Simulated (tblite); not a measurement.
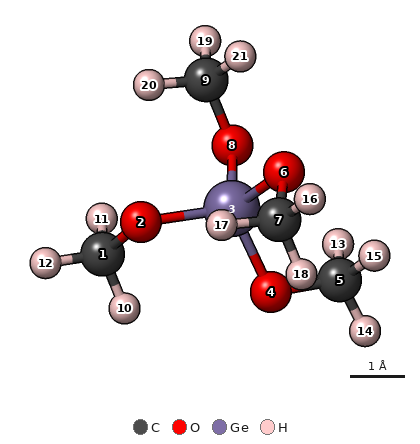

*The starting structure (ball-and-stick view, seen at a tilt; atoms are numbered from 1 in the order of the input). Sticks mark near contacts.*

## Geometry relaxation, with input and output: C₄H₁₂GeO₄ (part 1 of 2)

- system: C₄H₁₂GeO₄, SMILES C[O][Ge]([O]C)([O]C)[O]C
- method: GFN2-xTB geometry optimisation, gas phase (tblite 0.8.0)

Input file:
```
{"job": {"kind": "relax", "xc": "GFN2-xTB", "basis": "xTB"}, "charge": 0, "multiplicity": 1}
C     -0.931700     0.416900     2.383300
O      0.286400     0.355700     1.721700
Ge     0.017400    -0.007600     0.003200
O     -0.959000    -1.506500    -0.175300
C     -1.229700    -1.729300    -1.505700
O      1.567600    -0.192100    -0.860000
C      2.295100    -1.207900    -0.221300
O     -0.907800     1.373500    -0.733800
C     -0.111300     2.509400    -0.662500
H     -1.497100    -0.550700     2.341000
H     -1.577500     1.240000     1.962300
H     -0.785000     0.643600     3.460500
H     -1.861900    -0.900800    -1.914300
H     -1.795500    -2.668900    -1.633300
H     -0.295000    -1.824100    -2.101900
H      3.255900    -1.346600    -0.714500
H      2.523600    -0.938900     0.847700
H      1.746200    -2.193600    -0.265600
H     -0.684900     3.371000    -1.092300
H      0.117700     2.782100     0.404100
H      0.808400     2.408800    -1.244400
```

The first line tells a small driver script what to run in tblite; the rest is the geometry in Å.

Launched with:
```bash
OMP_NUM_THREADS=1 python <driver script> task.json out
```

What the program printed:
```
step      E/eV     max force
  0    -894.97376    2.195
  1    -895.21340    0.639
  2    -895.26594    0.538
  3    -895.30886    0.372
  4    -895.34323    0.411
  5    -895.37626    0.413
  6    -895.40795    0.387
  7    -895.44587    0.403
  8    -895.48510    0.397
  9    -895.52086    0.339
 10    -895.55032    0.340
 11    -895.57861    0.436
 12    -895.61428    0.540
 13    -895.65448    0.506
 14    -895.68075    0.323
 15    -895.69147    0.204
 16    -895.69863    0.214
 17    -895.70339    0.147
 18    -895.70569    0.077
 19    -895.70658    0.050
 20    -895.70696    0.040
 21    -895.70722    0.030
 22    -895.70740    0.025
 23    -895.70751    0.021
 24    -895.70760    0.023
 25    -895.70773    0.027
 26    -895.70795    0.041
 27    -895.70826    0.045
 28    -895.70858    0.036
 29    -895.70880    0.032
 30    -895.70893    0.030
 31    -895.70906    0.028
 32    -895.70924    0.039
 33    -895.70951    0.042
 34    -895.70988    0.045
 35    -895.71040    0.059
 36    -895.71123    0.092
 37    -895.71264    0.134
 38    -895.71474    0.161
 39    -895.71735    0.139
 40    -895.72008    0.098
 41    -895.72231    0.100
 42    -895.72530    0.119
 43    -895.73004    0.159
 44    -895.73418    0.168
 45    -895.73146    0.235
 46    -895.73797    0.079
 47    -895.73892    0.071
 48    -895.74102    0.075
 49    -895.74166    0.062
 50    -895.74223    0.023
 51    -895.74233    0.019
 52    -895.74241    0.017
 53    -895.74246    0.015
 54    -895.74253    0.018
 55    -895.74258    0.017
 56    -895.74264    0.016
 57    -895.74270    0.014
 58    -895.74274    0.011
 59    -895.74277    0.009
```

Trajectory as extended XYZ (Å, eV, eV/Å), 11 of the 60 frames kept, from step=0 to step=59:
```
21
Properties=species:S:1:pos:R:3:forces:R:3 step=0 energy=-894.97376
C    -0.9317    0.4169    2.3833   -1.8580   0.3000   1.1290
O     0.2864    0.3557    1.7217    0.4660  -0.3230  -0.5970
Ge    0.0174   -0.0076    0.0032   -0.4340   0.2370  -0.3220
O    -0.9590   -1.5065   -0.1753    0.5580   0.6010   1.1720
C    -1.2297   -1.7293   -1.5057   -0.7090  -0.2740  -2.0120
O     1.5676   -0.1921   -0.8600   -0.4940   0.1500   0.3450
C     2.2951   -1.2079   -0.2213    0.6110  -1.1340   0.9100
O    -0.9078    1.3735   -0.7338    0.2620  -1.1600   0.2580
C    -0.1113    2.5094   -0.6625   -0.0370   2.0960   0.2470
H    -1.4971   -0.5507    2.3410    0.3610   0.7270  -0.1070
H    -1.5775    1.2400    1.9623    0.3500  -0.7510   0.3540
H    -0.7850    0.6436    3.4605    0.2970  -0.0600  -0.5460
H    -1.8619   -0.9008   -1.9143    0.5010  -0.5710   0.0080
H    -1.7955   -2.6689   -1.6333    0.1690   0.2260   0.3280
H    -0.2950   -1.8241   -2.1019   -0.5170   0.1380   0.0910
H     3.2559   -1.3466   -0.7145   -0.0130   0.1720  -0.2960
H     2.5236   -0.9389    0.8477   -0.3280  -0.3680  -0.7990
H     1.7462   -2.1936   -0.2656    0.5020   0.8100   0.2300
H    -0.6849    3.3710   -1.0923    0.2200  -0.6540   0.2280
H     0.1177    2.7821    0.4041    0.0610  -0.1700  -0.8180
H     0.8084    2.4088   -1.2444    0.0310   0.0090   0.1980
21
Properties=species:S:1:pos:R:3:forces:R:3 step=6 energy=-895.40795
C    -0.9786    0.4249    2.4305   -0.2420  -0.0280   0.0750
O     0.2254    0.3087    1.6908    0.2410   0.0150   0.1720
Ge   -0.0028    0.0026   -0.0011    0.0560  -0.0320  -0.0020
O    -0.9375   -1.4447   -0.2046   -0.2120  -0.1320   0.1260
C    -1.2546   -1.7468   -1.5528   -0.0870   0.0070  -0.3220
O     1.5373   -0.2173   -0.7691    0.2500   0.1650  -0.2020
C     2.3440   -1.2421   -0.2051   -0.0290  -0.1310   0.1940
O    -0.8270    1.3494   -0.7188   -0.2100   0.0370  -0.1960
C    -0.1086    2.5714   -0.6711    0.1210   0.2150   0.0400
H    -1.5188   -0.5157    2.3498   -0.1730  -0.0500   0.3150
H    -1.6097    1.2084    2.0035   -0.0310   0.0830   0.1940
H    -0.7191    0.6554    3.4651    0.0040  -0.0460  -0.1080
H    -1.8499   -0.9366   -1.9722   -0.1910  -0.1190  -0.1240
H    -1.8044   -2.6885   -1.5740    0.0420   0.0680   0.0740
H    -0.3411   -1.8198   -2.1454   -0.0180  -0.1910  -0.1070
H     3.2711   -1.3135   -0.7781   -0.1500   0.0920   0.0670
H     2.5239   -0.9966    0.8392    0.3730  -0.0820   0.0600
H     1.7982   -2.1862   -0.2236    0.1730  -0.1910  -0.1060
H    -0.7348    3.3533   -1.1066    0.0470  -0.1420   0.0220
H     0.1474    2.8135    0.3617   -0.0580   0.2150   0.0260
H     0.8218    2.4540   -1.2190    0.0940   0.2470  -0.1970
21
Properties=species:S:1:pos:R:3:forces:R:3 step=12 energy=-895.61428
C    -1.0411    0.4103    2.5047    0.2440  -0.0080   0.0240
O     0.1355    0.2460    1.7222   -0.1600  -0.1010  -0.2330
Ge   -0.0018    0.0069   -0.0080    0.1300  -0.1260   0.2030
O    -1.0019   -1.3880   -0.3021    0.0130   0.1330  -0.1820
C    -1.3103   -1.7761   -1.6391   -0.0290  -0.0620   0.2200
O     1.5983   -0.2388   -0.6616   -0.2020  -0.0040   0.1870
C     2.4151   -1.2891   -0.1628    0.0950   0.1770  -0.2060
O    -0.7218    1.3912   -0.7594    0.1040   0.1040  -0.0480
C    -0.0727    2.6568   -0.7004   -0.1190  -0.0770  -0.1100
H    -1.6317   -0.4997    2.5278   -0.0270  -0.1490   0.0430
H    -1.6674    1.2196    2.1417   -0.0630   0.1570  -0.1090
H    -0.6594    0.6531    3.4844   -0.0960   0.0450   0.4630
H    -1.9485   -1.0381   -2.1215   -0.0720  -0.0200   0.0010
H    -1.8268   -2.7195   -1.5093   -0.1790  -0.2080  -0.2560
H    -0.4147   -1.9134   -2.2481    0.0200  -0.0130   0.0670
H     3.2695   -1.2583   -0.8203    0.4950  -0.1980  -0.0880
H     2.7121   -1.1080    0.8643    0.0450   0.0610   0.1470
H     1.9361   -2.2627   -0.2248   -0.1540  -0.0800  -0.0310
H    -0.7894    3.3366   -1.1392   -0.0640   0.3680  -0.1350
H     0.1498    2.9572    0.3215   -0.0100  -0.0130   0.1140
H     0.8534    2.6481   -1.2709    0.0280   0.0110  -0.0690
21
Properties=species:S:1:pos:R:3:forces:R:3 step=18 energy=-895.70569
C    -1.0643    0.4074    2.5726   -0.0080  -0.0290   0.0110
O     0.0609    0.1893    1.7327    0.0280  -0.0150   0.0490
Ge    0.0004    0.0016   -0.0006   -0.0240   0.0430  -0.0470
O    -1.0481   -1.3430   -0.3713   -0.0270  -0.0390   0.0460
C    -1.3580   -1.8134   -1.6753   -0.0240   0.0050   0.0040
O     1.6287   -0.2533   -0.5731    0.0490   0.0230  -0.0290
C     2.4889   -1.3076   -0.1629    0.0140   0.0080   0.0230
O    -0.6433    1.4213   -0.7948    0.0130  -0.0040   0.0010
C    -0.0699    2.7209   -0.7339    0.0010  -0.0130  -0.0240
H    -1.6739   -0.4950    2.6374   -0.0180   0.0350  -0.0050
H    -1.6813    1.2332    2.2085    0.0190  -0.0530   0.0440
H    -0.6647    0.6507    3.5594   -0.0150   0.0090  -0.0370
H    -2.0135   -1.1103   -2.1890    0.0080   0.0010  -0.0330
H    -1.8734   -2.7654   -1.5395   -0.0030   0.0030  -0.0010
H    -0.4577   -1.9684   -2.2739   -0.0240   0.0180   0.0080
H     3.3495   -1.2749   -0.8347   -0.0360  -0.0140   0.0260
H     2.8195   -1.1553    0.8659   -0.0100  -0.0260  -0.0250
H     1.9964   -2.2809   -0.2400    0.0470   0.0530   0.0080
H    -0.8060    3.3961   -1.1754    0.0310  -0.0130   0.0200
H     0.1357    3.0233    0.2968   -0.0050  -0.0140  -0.0760
H     0.8562    2.7575   -1.3098   -0.0140   0.0220   0.0340
21
Properties=species:S:1:pos:R:3:forces:R:3 step=24 energy=-895.70760
C    -1.0629    0.4027    2.5748   -0.0150  -0.0040   0.0040
O     0.0629    0.1836    1.7359   -0.0050  -0.0090   0.0090
Ge    0.0005    0.0021   -0.0021   -0.0050   0.0040  -0.0080
O    -1.0531   -1.3451   -0.3679   -0.0070   0.0060   0.0030
C    -1.3628   -1.8131   -1.6734   -0.0030   0.0050  -0.0070
O     1.6338   -0.2481   -0.5743    0.0090   0.0000   0.0040
C     2.4916   -1.3034   -0.1619    0.0060  -0.0070   0.0110
O    -0.6418    1.4206   -0.7990    0.0070  -0.0030  -0.0090
C    -0.0698    2.7201   -0.7390    0.0100   0.0040  -0.0010
H    -1.6792   -0.4944    2.6391    0.0080  -0.0090   0.0040
H    -1.6802    1.2280    2.2142    0.0060  -0.0020  -0.0060
H    -0.6662    0.6511    3.5605    0.0090  -0.0200  -0.0070
H    -2.0143   -1.1109   -2.1939   -0.0100   0.0100   0.0110
H    -1.8773   -2.7662   -1.5415   -0.0090   0.0100   0.0080
H    -0.4623   -1.9658   -2.2711    0.0050  -0.0010   0.0040
H     3.3518   -1.2772   -0.8327   -0.0010   0.0180   0.0080
H     2.8209   -1.1575    0.8672    0.0000   0.0160  -0.0020
H     2.0011   -2.2758   -0.2393   -0.0060   0.0080  -0.0030
H    -0.8043    3.3979   -1.1770    0.0040  -0.0160  -0.0120
H     0.1354    3.0228    0.2896   -0.0020  -0.0040   0.0010
H     0.8583    2.7623   -1.3093    0.0010  -0.0060  -0.0120
21
Properties=species:S:1:pos:R:3:forces:R:3 step=30 energy=-895.70893
C    -1.0641    0.3893    2.5772    0.0090   0.0000  -0.0020
O     0.0590    0.1666    1.7359    0.0090   0.0060  -0.0050
Ge    0.0011    0.0016   -0.0032    0.0010  -0.0070   0.0130
O    -1.0621   -1.3377   -0.3653    0.0050   0.0040  -0.0030
C    -1.3726   -1.8058   -1.6703    0.0010   0.0010   0.0000
O     1.6378   -0.2402   -0.5685   -0.0150   0.0050  -0.0010
C     2.4963   -1.2942   -0.1556   -0.0060   0.0090  -0.0020
O    -0.6308    1.4157   -0.8110   -0.0120  -0.0040   0.0000
C    -0.0633    2.7166   -0.7504   -0.0060  -0.0020  -0.0050
H    -1.6845   -0.5047    2.6441    0.0100  -0.0070  -0.0080
H    -1.6761    1.2184    2.2173   -0.0090  -0.0020   0.0100
H    -0.6598    0.6339    3.5604   -0.0110  -0.0080   0.0120
H    -2.0217   -1.1017   -2.1916    0.0020   0.0050   0.0080
H    -1.8907   -2.7566   -1.5366   -0.0060   0.0050  -0.0030
H    -0.4695   -1.9612   -2.2632   -0.0150  -0.0100  -0.0200
H     3.3575   -1.2637   -0.8244    0.0060   0.0020   0.0070
H     2.8223   -1.1477    0.8743   -0.0010   0.0000   0.0030
H     2.0029   -2.2643   -0.2378    0.0230  -0.0150   0.0110
H    -0.8007    3.3877   -1.1925    0.0040   0.0150  -0.0080
H     0.1355    3.0188    0.2795    0.0080   0.0160  -0.0070
H     0.8657    2.7631   -1.3190    0.0030  -0.0130  -0.0010
```

Run time: the GFN2-xTB geometry optimisation behind this (21 atoms in its input) took 3 s of wall time on one thread of Arm Neoverse V2. The host was shared, so the time is rough.
